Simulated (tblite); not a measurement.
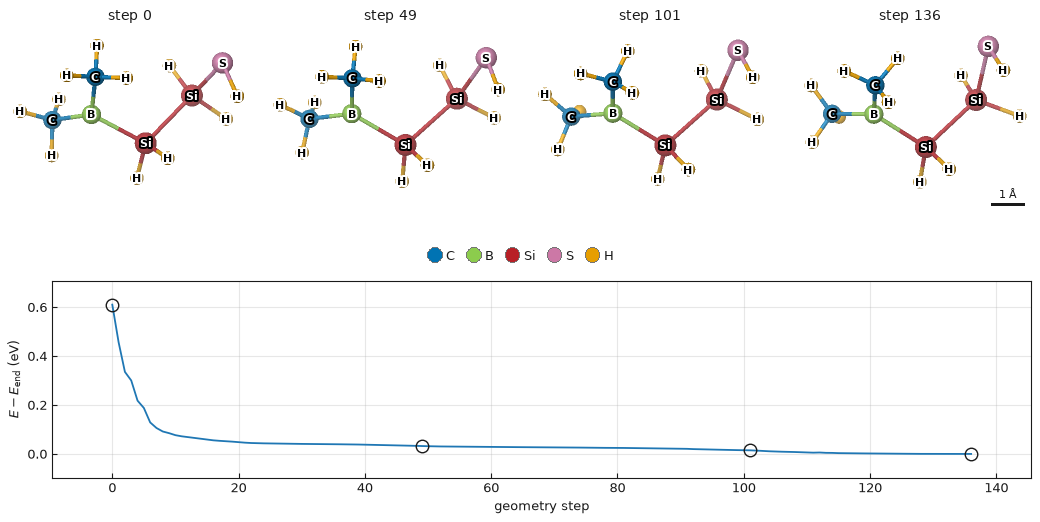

Frames of a relaxation of C2H11BSSi2, marked on the history of the run. Style: ball-and-stick. Shown from a free direction.

All numbers below come from GFN2-xTB geometry optimisation, gas phase (tblite). 

> What happens along the run?

The atom that moves furthest after the best rigid fit is an H atom (1.04 Å). Largest moves by element: H 1.04 Å, S 0.78 Å, C 0.32 Å, Si 0.22 Å, B 0.08 Å. Among the contacts that change: H–S 1.414 → 1.324 Å, Si–Si 2.245 → 2.332 Å, C–H 1.118 → 1.089 Å, S–Si 2.147 → 2.173 Å. Among the angles between lasting bonds that change: S–Si–H 112.9° → 99.2°, H–Si–H 113.3° → 103.3°, Si–Si–H 109.8° → 119.3°. Among other motions, groups turn about B–C by about 50°, B–C by about 35°, Si–Si by about 25°. After 136 geometry steps the energy has fallen by 0.610 eV. Cost: 0.88 s on 1 thread of Arm Neoverse V2 (shared host). From step 0 to 49: H atoms move most (0.32 Å), energy −0.578 eV. From step 49 to 101: H atoms move most (0.49 Å), energy −0.018 eV. From step 101 to 136: an H atom moves most (0.41 Å), energy −0.015 eV.

```tsv
step	E − E(0), eV
0	0.0000
1	-0.1537
2	-0.2749
3	-0.3101
4	-0.3925
5	-0.4224
6	-0.4816
7	-0.5043
8	-0.5187
9	-0.5255
10	-0.5337
17	-0.5568
23	-0.5665
30	-0.5694
37	-0.5712
43	-0.5742
50	-0.5788
56	-0.5809
63	-0.5823
70	-0.5836
76	-0.5851
83	-0.5867
90	-0.5892
96	-0.5930
103	-0.5982
109	-0.6034
116	-0.6074
123	-0.6090
129	-0.6102
136	-0.6104
```
